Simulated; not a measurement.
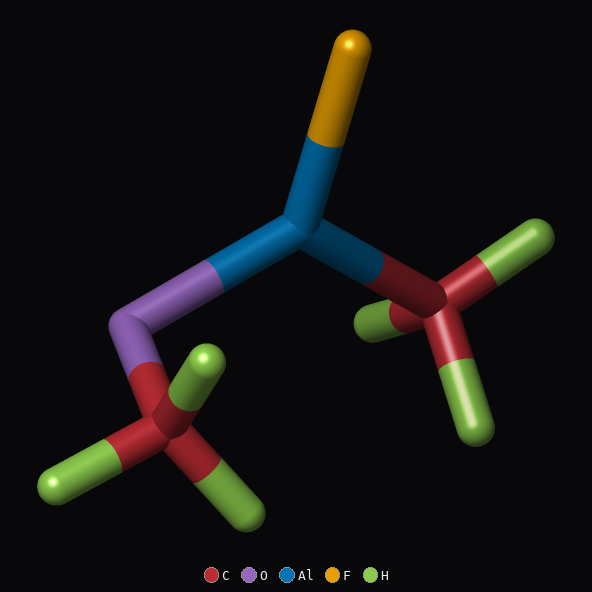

Starting geometry of the run.

The calculation was set up as follows.

```yaml
crystal:
  periodic: [false, false, false]
  atoms:
    - {symbol: C, position_ang: [-1.672600, 0.916000, -0.291700]}
    - {symbol: O, position_ang: [-0.748000, 0.549400, -1.226200]}
    - {symbol: Al, position_ang: [0.840300, 0.314500, -0.364200]}
    - {symbol: C, position_ang: [1.389200, -1.444300, 0.446500]}
    - {symbol: F, position_ang: [2.029400, 1.679300, -0.215400]}
    - {symbol: H, position_ang: [-2.680100, 1.113900, -0.845500]}
    - {symbol: H, position_ang: [-1.860500, 0.188500, 0.482400]}
    - {symbol: H, position_ang: [-1.417700, 1.955500, 0.151900]}
    - {symbol: H, position_ang: [1.335700, -2.210000, -0.304100]}
    - {symbol: H, position_ang: [2.313000, -1.401100, 0.960000]}
    - {symbol: H, position_ang: [0.536700, -1.718600, 1.226700]}
basis:
  gaussian: {orbitals: def2-SVP}
hamiltonian: {xc: pbe, dispersion: d4}
relax: {f_tol: 0.03, max_steps: 200}
```

Command:

```sh
dft run in.yaml --threads 4 --pin off --events-out ev --progress --plain --max-ram 10444MiB
```

What the program printed (its end):

```
1148 factors; their error is unknown
mean field -13517.06367290 eV, -496.7429277841 hartree, gradient 8.4e-6 eV, S^2 0.000000; 1 other end points of the search recorded, 0 dependent functions left out
the calculation of the forces begins
reference -13517.06371356 eV, -496.7429292784 hartree; 24, 24 occupied and 80, 80 virtual orbitals, 1148 factors
Total energy: -13517.23511589 eV, -496.7492281979 hartree
Atom 0 at    -1.914907     1.181461    -0.272016 Å, force     0.010671    -0.014612     0.002272 eV/Å
Atom 1 at    -0.936164     0.208428    -0.016937 Å, force    -0.008485     0.012150    -0.006601 eV/Å
Atom 2 at     0.764887     0.087526    -0.054567 Å, force    -0.007185     0.003321     0.017565 eV/Å
Atom 3 at     1.642974    -1.580341     0.407640 Å, force     0.004401    -0.010680    -0.007650 eV/Å
Atom 4 at     1.647462     1.449818    -0.497914 Å, force     0.001639     0.001429    -0.005970 eV/Å
Atom 5 at    -2.570542     0.866028    -1.115780 Å, force     0.002842     0.005280     0.008374 eV/Å
Atom 6 at    -2.569622     1.317544     0.618872 Å, force     0.004939     0.002338    -0.009381 eV/Å
Atom 7 at    -1.487131     2.177557    -0.532249 Å, force    -0.006530    -0.004899     0.000494 eV/Å
Atom 8 at     2.104890    -2.039050    -0.491841 Å, force     0.000186     0.001916     0.005926 eV/Å
Atom 9 at     2.458309    -1.416472     1.141933 Å, force    -0.005868     0.000859    -0.002950 eV/Å
Atom 10 at     0.925243    -2.309399     0.833259 Å, force     0.003391     0.002899    -0.002077 eV/Å
Dipole moment:    -0.116137    -0.160226     0.045705 e Å
```

The run behind this (11 atoms in its input) took 26 s on 4 threads of Arm Neoverse V2. The host was shared with other jobs. The program was a development build.
